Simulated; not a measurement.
## Run report: Cu₁₆N, molecular dynamics (part 1 of 3)

- system: Cu₁₆N (slab, 17 atoms in the cell)
- method: DFT PBE, scalar-relativistic, plane waves, PAW, no spin polarisation

The input holds or restrains some coordinates. It belongs to a series of runs on one base structure; here: dynamics from the last frame of the run before.

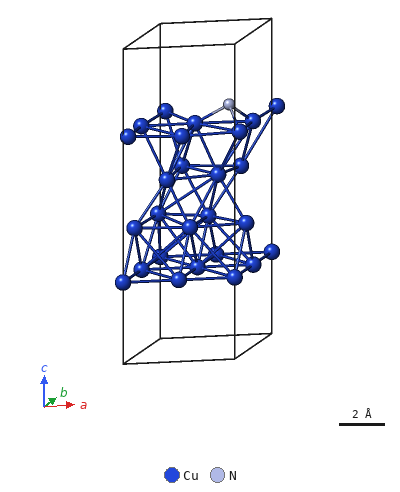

*The input geometry (ball-and-stick view of the cell of the calculation, with the vacuum cut short, seen slightly off an axis). An atom can appear more than once, as a periodic image.*

## Key numbers

| quantity | value |
| --- | --- |
| outcome | finished |
| mean temperature over the second half | 1231 K |
| trajectory | 190 steps, 190 fs |
| ensemble | nvt_nose_hoover |
| temperature in the input | 1800.0 K |
| time step | 1 fs |
| electrons treated | 309 |
| potential energy (free energy of the electrons) (last step) | −106377.6824 eV |
| Fermi energy (last step) | 5.234 eV |
| largest force (length of the vector) (last step), held atoms and coordinates included | 2.650 eV/Å |
| hardware | 4 threads of Intel Xeon @ 2.80GHz (Skylake/Cascade Lake), 24 GiB of memory available, shared host |
| wall time | 23 min (CPU time 86 min) |
| peak memory | 1.9 GiB |

The cell holds an odd number of electrons but the run has no spin polarisation. So short a trajectory is not equilibrated. The mean temperature stays far from the 1800 K of the thermostat over the second half: the run isn't equilibrated.

## The input
```yaml
crystal:
  lattice:
    - [5.105311, 0.0, 0.0]
    - [2.552655, 4.421329, 0.0]
    - [0.0, 0.0, 18.252703]
  atoms:
    - { symbol: Cu, position: [0.0, 0.0, 0.0547864] }
    - { symbol: Cu, position: [0.5, 0.0, 0.0547864] }
    - { symbol: Cu, position: [0.0, 0.5, 0.0547864] }
    - { symbol: Cu, position: [0.5, 0.5, 0.0547864] }
    - { symbol: Cu, position: [0.01796271, 0.25557068, 0.17565945] }
    - { symbol: Cu, position: [0.53504246, 0.19229817, 0.17515048] }
    - { symbol: Cu, position: [0.07060129, 0.73138063, 0.18066427] }
    - { symbol: Cu, position: [0.51737248, 0.74222367, 0.16934673] }
    - { symbol: Cu, position: [-0.31026441, 0.48477313, 0.28813316] }
    - { symbol: Cu, position: [0.26517304, 0.38300028, 0.28665646] }
    - { symbol: Cu, position: [-0.25587078, 0.93525837, 0.28030011] }
    - { symbol: Cu, position: [0.22236461, 0.91293177, 0.28895167] }
    - { symbol: Cu, position: [0.03096823, 0.04224586, 0.42119481] }
    - { symbol: Cu, position: [0.49817503, 0.08546671, 0.41371882] }
    - { symbol: Cu, position: [-0.03055419, 0.5826129, 0.41393119] }
    - { symbol: Cu, position: [0.46274799, 0.54294733, 0.41738055] }
    - { symbol: "N", position: [0.81701406, 0.39939673, 0.469947] }
basis:
  ecutwfc: 420.0
kpoints:
  mp_grid: { grid: [3, 3, 1] }
hamiltonian:
  xc: pbe
scf:
  occupations: { method: fermi_dirac, width: 0.1 }
  lower_state_search: "off"
md:
  timestep: 1
  n_steps: 190
  ensemble: nvt_nose_hoover
  temperature: 1800.0
  initial_velocities: maxwell_boltzmann
  seed: 999173
  nose_hoover: { tau: 200.0, chain_length: 3 }
  constraints: [{ sites: [0, 1, 2, 3] }]
```

Launch command:
```bash
dft run input.yaml --threads 4 --pin off --max-ram 10240MiB --backend cpu --events-out ev --progress --plain --runs-dir out
```

## Log
```
Warning: md: disabling space-group detection — thermal motion breaks the input geometry's symmetry, so no spatial operation reduces the k-mesh or symmetrises the density; time reversal is kept, so that k and −k are solved as one point where they differ and the mesh holds both, and exact exchange and, on two spinor components, a DFT+U term hold to it where the run has them: on two components no moment then forms, and a state that bears one, which a typed moment (crystal.atoms[].spin; refused beside efield: under a hybrid functional) reaches, can lie lower, under hf by electronvolts; crystal.symmetry.detect: false (a key that needs symmetry detection or time reversal refuses this as the deck is read) with time_reversal: false beside it drops time reversal too
Engine: dft, x86_64-unknown-linux-gnu
Pseudopotentials: kind: paw
Pseudopotential: Cu, paw, valence charge 19, recommended cutoff 420 eV (normal), Cu.paw
Pseudopotential: N, paw, valence charge 5, recommended cutoff 420 eV (normal), N.paw
Functional definition: PBE
  parameter kappa = 0.804
  parameter beta = 0.06672455060314922
  exchange = pbe_x(kappa = kappa, mu = beta*pi^2/3)
  correlation = pbe_c(beta = beta)
Crystal: 17 atoms, lattice volume = 412.005 Å³
Basis set: ecut = 420 eV, 8095 PW (Γ), exchange–correlation on 72×72×250 points (8 copies of the dense FFT grid, shifted against one another)
Bands: 186, of which v1, the nominal top of the filled ones, is band 155 counted from 1 (154 counted from 0)
Symmetry: 1 space group operations
k-points: 5 of 9 (time reversal used)
Non-local potential: Cu, projectors of the file, l = 0: 3, l = 1: 2, l = 2: 3, l = 3: 1
Non-local potential: N, projectors of the file, l = 0: 2, l = 1: 2, l = 2: 1
PAW form: soft (Blöchl's): semilocal exchange-correlation on the pseudo side does not see the compensation charge
PAW one-centre angular grid: Cu, 590 points (default); XC on 64 Gauss nodes
PAW one-centre angular grid: N, 110 points (default); XC on 64 Gauss nodes
Initial density: superposition of atomic densities (neutral atoms: chi_scale 0, normalization atom), corrected by the library's trained network
Initial wavefunctions: pseudopotential atomic-orbital guess
Functional: x = pbe(κ = 0.804, μ = 0.2195149727645171), c = pbe(β = 0.06672455060314922)
SCF iter   1: F=—  HF=-106379.711879 eV  |F-HF|=—  |Δ(HF+E_count)|=         —  Δρ=1.08e-2  dr2=3.67e0  ethr=1.77e-3  ⟨swp⟩=6.0  Hψ=3620  notcnv=0  defer=64
preconditioner: auto → LDOS  [metal: Δε(μ)=0.099 eV  Ē_g=8.656 eV  σ=0.100 eV  W_gap=0.24  n_scr=122 (ndim 8)  ℏωp=24.6 eV  f_vac=0.472  D(μ)=8.87/eV (n_scr^D=52)  β→1.0]
SCF iter   2: F=—  HF=-106379.598008 eV  |F-HF|=—  |Δ(HF+E_count)|=   1.14e-1  Δρ=4.39e-3  dr2=9.83e-2  ethr=1.19e-3  ⟨swp⟩=2.8  Hψ=1142  notcnv=0  defer=80
SCF iter   3: F=—  HF=-106379.628383 eV  |F-HF|=—  |Δ(HF+E_count)|=   3.04e-2  Δρ=7.73e-3  dr2=1.81e-1  ethr=3.18e-5  ⟨swp⟩=2.0  Hψ=1630  notcnv=0  defer=80
SCF iter   4: F=—  HF=-106379.606321 eV  |F-HF|=—  |Δ(HF+E_count)|=   2.21e-2  Δρ=3.61e-3  dr2=3.59e-2  ethr=3.18e-5  ⟨swp⟩=2.0  Hψ=1659  notcnv=0  defer=80
SCF iter   5: F=—  HF=-106379.600368 eV  |F-HF|=—  |Δ(HF+E_count)|=   5.95e-3  Δρ=8.37e-4  dr2=2.44e-3  ethr=1.16e-5  ⟨swp⟩=2.0  Hψ=1317  notcnv=0  defer=80
SCF iter   6: F=—  HF=-106379.600088 eV  |F-HF|=—  |Δ(HF+E_count)|=   2.79e-4  Δρ=2.41e-4  dr2=4.31e-4  ethr=7.89e-7  ⟨swp⟩=2.0  Hψ=1577  notcnv=0  defer=80
SCF iter   7: F=—  HF=-106379.600007 eV  |F-HF|=—  |Δ(HF+E_count)|=   8.17e-5  Δρ=9.85e-5  dr2=7.41e-5  ethr=1.40e-7  ⟨swp⟩=2.0  Hψ=1265  notcnv=0  defer=80
SCF iter   8: F=—  HF=-106379.600000 eV  |F-HF|=—  |Δ(HF+E_count)|=   7.30e-6  Δρ=5.23e-5  dr2=9.34e-6  ethr=2.40e-8  ⟨swp⟩=2.0  Hψ=1253  notcnv=0  defer=80
SCF iter   9: F=—  HF=-106379.599621 eV  |F-HF|=—  |Δ(HF+E_count)|=   3.78e-4  Δρ=2.05e-5  dr2=1.32e-6  ethr=3.02e-9  ⟨swp⟩=2.0  Hψ=1363  notcnv=0  defer=80
SCF iter  10: F=—  HF=-106379.599624 eV  |F-HF|=—  |Δ(HF+E_count)|=   3.09e-6  Δρ=8.00e-6  dr2=2.58e-7  ethr=4.27e-10  ⟨swp⟩=2.0  Hψ=1255  notcnv=0  defer=80
SCF iter  11: F=—  HF=-106379.599625 eV  |F-HF|=—  |Δ(HF+E_count)|=   5.85e-7  Δρ=3.80e-6  dr2=6.33e-8  ethr=8.33e-11  ⟨swp⟩=2.0  Hψ=1263  notcnv=0  defer=80
SCF iter  12: F=—  HF=-106379.599625 eV  |F-HF|=—  |Δ(HF+E_count)|=   8.47e-8  Δρ=2.48e-6  dr2=3.16e-8  ethr=5.50e-12  ⟨swp⟩=5.0  Hψ=3361  notcnv=0
SCF iter  13: F=-106379.599625 eV  HF=-106379.599625 eV  |F-HF|=1.07e-8  |Δ(HF+E_count)|=   1.72e-8  Δρ=1.23e-6  dr2=7.25e-9  ethr=5.50e-12  ⟨swp⟩=4.0  Hψ=2905  notcnv=0
SCF 1 converged in 13 iterations: F = -106379.599625 eV  dr2 = 7.25e-9
  greatest PAW one-centre occupation: 1.000 electrons in one spin orbital (limit 2), on the Cu atom at site 13 (counted from 0), in its partial waves of l = 0
md step     0: t =     0.00 fs  T =  1800.0 K  F+E_penalty+E_count = -106379.59962492 eV  E_kin = 3.024684 eV  conserved = -106376.57494094 eV  (13 SCF iters)
Initial density: handed on by an earlier stage of this run
Initial wavefunctions: those handed on with the density
iter 1 solved again at ethr=3.59e-6 eV; its pass at ethr=3.10e-3 eV (dr2=1.11e-2 eV) is discarded
SCF iter   1: F=—  HF=-106379.557169 eV  |F-HF|=—  |Δ(HF+E_count)|=         —  Δρ=1.70e-3  dr2=7.20e-3  ethr=3.59e-6  ⟨swp⟩=3.0  Hψ=4565  notcnv=0
preconditioner: auto → LDOS  [metal: Δε(μ)=0.067 eV  Ē_g=8.638 eV  σ=0.100 eV  W_gap=0.16  n_scr=122 (ndim 8)  ℏωp=24.6 eV  f_vac=0.471  D(μ)=9.30/eV (n_scr^D=64)  β→1.0]
SCF iter   2: F=—  HF=-106379.556026 eV  |F-HF|=—  |Δ(HF+E_count)|=   1.14e-3  Δρ=1.22e-3  dr2=3.55e-3  ethr=2.33e-6  ⟨swp⟩=2.0  Hψ=1828  notcnv=0
SCF iter   3: F=—  HF=-106379.555693 eV  |F-HF|=—  |Δ(HF+E_count)|=   3.32e-4  Δρ=9.84e-4  dr2=2.82e-3  ethr=1.15e-6  ⟨swp⟩=2.0  Hψ=1834  notcnv=0
SCF iter   4: F=—  HF=-106379.555408 eV  |F-HF|=—  |Δ(HF+E_count)|=   2.86e-4  Δρ=5.44e-4  dr2=8.31e-4  ethr=9.13e-7  ⟨swp⟩=1.0  Hψ=930  notcnv=0
SCF iter   5: F=—  HF=-106379.555303 eV  |F-HF|=—  |Δ(HF+E_count)|=   1.05e-4  Δρ=1.78e-4  dr2=1.10e-4  ethr=2.69e-7  ⟨swp⟩=2.0  Hψ=1511  notcnv=0
SCF iter   6: F=—  HF=-106379.555273 eV  |F-HF|=—  |Δ(HF+E_count)|=   3.07e-5  Δρ=3.32e-5  dr2=5.21e-6  ethr=3.57e-8  ⟨swp⟩=2.0  Hψ=1434  notcnv=0
SCF iter   7: F=—  HF=-106379.554855 eV  |F-HF|=—  |Δ(HF+E_count)|=   4.18e-4  Δρ=1.75e-5  dr2=8.85e-7  ethr=1.69e-9  ⟨swp⟩=2.0  Hψ=1620  notcnv=0
SCF iter   8: F=—  HF=-106379.554856 eV  |F-HF|=—  |Δ(HF+E_count)|=   1.76e-6  Δρ=8.46e-6  dr2=2.63e-7  ethr=2.87e-10  ⟨swp⟩=2.2  Hψ=1350  notcnv=0
SCF iter   9: F=—  HF=-106379.554857 eV  |F-HF|=—  |Δ(HF+E_count)|=   2.54e-7  Δρ=3.13e-6  dr2=6.26e-8  ethr=8.51e-11  ⟨swp⟩=2.4  Hψ=1515  notcnv=0
SCF iter  10: F=-106379.554857 eV  HF=-106379.554857 eV  |F-HF|=8.48e-9  |Δ(HF+E_count)|=   6.80e-9  Δρ=1.34e-6  dr2=1.22e-8  ethr=5.50e-12  ⟨swp⟩=4.0  Hψ=2959  notcnv=0
SCF 2 converged in 10 iterations: F = -106379.554857 eV  dr2 = 1.22e-8
md step     1: t =     1.00 fs  T =  1773.4 K  F+E_penalty+E_count = -106379.55485656 eV  E_kin = 2.980042 eV  conserved = -106376.57481472 eV  (10 SCF iters)
[... from here on the SCF iterations and repeated set-up lines of each step are left out, up to the last step ...]
md step     2: t =     2.00 fs  T =  1740.9 K  F+E_penalty+E_count = -106379.50012821 eV  E_kin = 2.925445 eV  conserved = -106376.57468575 eV  (10 SCF iters)
md step     3: t =     3.00 fs  T =  1703.5 K  F+E_penalty+E_count = -106379.43712535 eV  E_kin = 2.862574 eV  conserved = -106376.57456160 eV  (10 SCF iters)
md step     4: t =     4.00 fs  T =  1662.2 K  F+E_penalty+E_count = -106379.36751915 eV  E_kin = 2.793097 eV  conserved = -106376.57444689 eV  (10 SCF iters)
md step     5: t =     5.00 fs  T =  1617.8 K  F+E_penalty+E_count = -106379.29288617 eV  E_kin = 2.718591 eV  conserved = -106376.57434448 eV  (4 SCF iters)
md step     6: t =     6.00 fs  T =  1571.4 K  F+E_penalty+E_count = -106379.21466512 eV  E_kin = 2.640498 eV  conserved = -106376.57425469 eV  (4 SCF iters)
md step     7: t =     7.00 fs  T =  1523.5 K  F+E_penalty+E_count = -106379.13413949 eV  E_kin = 2.560103 eV  conserved = -106376.57417693 eV  (3 SCF iters)
md step     8: t =     8.00 fs  T =  1475.0 K  F+E_penalty+E_count = -106379.05243779 eV  E_kin = 2.478539 eV  conserved = -106376.57411014 eV  (4 SCF iters)
md step     9: t =     9.00 fs  T =  1426.3 K  F+E_penalty+E_count = -106378.97054435 eV  E_kin = 2.396793 eV  conserved = -106376.57405286 eV  (3 SCF iters)
md step    10: t =    10.00 fs  T =  1378.1 K  F+E_penalty+E_count = -106378.88931610 eV  E_kin = 2.315726 eV  conserved = -106376.57400395 eV  (10 SCF iters)
md step    11: t =    11.00 fs  T =  1330.7 K  F+E_penalty+E_count = -106378.80950102 eV  E_kin = 2.236088 eV  conserved = -106376.57396162 eV  (4 SCF iters)
md step    12: t =    12.00 fs  T =  1284.6 K  F+E_penalty+E_count = -106378.73175659 eV  E_kin = 2.158539 eV  conserved = -106376.57392471 eV  (5 SCF iters)
md step    13: t =    13.00 fs  T =  1240.0 K  F+E_penalty+E_count = -106378.65666629 eV  E_kin = 2.083665 eV  conserved = -106376.57389217 eV  (3 SCF iters)
md step    14: t =    14.00 fs  T =  1197.3 K  F+E_penalty+E_count = -106378.58475376 eV  E_kin = 2.011991 eV  conserved = -106376.57386301 eV  (3 SCF iters)
md step    15: t =    15.00 fs  T =  1156.9 K  F+E_penalty+E_count = -106378.51649427 eV  E_kin = 1.943994 eV  conserved = -106376.57383653 eV  (4 SCF iters)
md step    16: t =    16.00 fs  T =  1118.9 K  F+E_penalty+E_count = -106378.45232338 eV  E_kin = 1.880109 eV  conserved = -106376.57381238 eV  (3 SCF iters)
md step    17: t =    17.00 fs  T =  1083.5 K  F+E_penalty+E_count = -106378.39264331 eV  E_kin = 1.820739 eV  conserved = -106376.57379033 eV  (3 SCF iters)
md step    18: t =    18.00 fs  T =  1051.1 K  F+E_penalty+E_count = -106378.33782678 eV  E_kin = 1.766258 eV  conserved = -106376.57376988 eV  (3 SCF iters)
md step    19: t =    19.00 fs  T =  1021.8 K  F+E_penalty+E_count = -106378.28821890 eV  E_kin = 1.717012 eV  conserved = -106376.57375112 eV  (3 SCF iters)
md step    20: t =    20.00 fs  T =   995.8 K  F+E_penalty+E_count = -106378.24413718 eV  E_kin = 1.673317 eV  conserved = -106376.57373391 eV  (10 SCF iters)
md step    21: t =    21.00 fs  T =   973.3 K  F+E_penalty+E_count = -106378.20586993 eV  E_kin = 1.635464 eV  conserved = -106376.57371832 eV  (4 SCF iters)
md step    22: t =    22.00 fs  T =   954.4 K  F+E_penalty+E_count = -106378.17367350 eV  E_kin = 1.603709 eV  conserved = -106376.57370492 eV  (4 SCF iters)
md step    23: t =    23.00 fs  T =   939.2 K  F+E_penalty+E_count = -106378.14776833 eV  E_kin = 1.578272 eV  conserved = -106376.57369388 eV  (3 SCF iters)
md step    24: t =    24.00 fs  T =   928.0 K  F+E_penalty+E_count = -106378.12833436 eV  E_kin = 1.559335 eV  conserved = -106376.57368557 eV  (3 SCF iters)
md step    25: t =    25.00 fs  T =   920.6 K  F+E_penalty+E_count = -106378.11550587 eV  E_kin = 1.547034 eV  conserved = -106376.57368033 eV  (4 SCF iters)
md step    26: t =    26.00 fs  T =   917.3 K  F+E_penalty+E_count = -106378.10936622 eV  E_kin = 1.541453 eV  conserved = -106376.57367826 eV  (3 SCF iters)
md step    27: t =    27.00 fs  T =   918.0 K  F+E_penalty+E_count = -106378.10994284 eV  E_kin = 1.542623 eV  conserved = -106376.57367982 eV  (3 SCF iters)
md step    28: t =    28.00 fs  T =   922.7 K  F+E_penalty+E_count = -106378.11720257 eV  E_kin = 1.550511 eV  conserved = -106376.57368545 eV  (3 SCF iters)
md step    29: t =    29.00 fs  T =   931.4 K  F+E_penalty+E_count = -106378.13104776 eV  E_kin = 1.565024 eV  conserved = -106376.57369520 eV  (3 SCF iters)
md step    30: t =    30.00 fs  T =   943.8 K  F+E_penalty+E_count = -106378.15131337 eV  E_kin = 1.586000 eV  conserved = -106376.57370903 eV  (9 SCF iters)
md step    31: t =    31.00 fs  T =   960.0 K  F+E_penalty+E_count = -106378.17776524 eV  E_kin = 1.613207 eV  conserved = -106376.57372713 eV  (4 SCF iters)
md step    32: t =    32.00 fs  T =   979.7 K  F+E_penalty+E_count = -106378.21009952 eV  E_kin = 1.646345 eV  conserved = -106376.57374951 eV  (4 SCF iters)
```
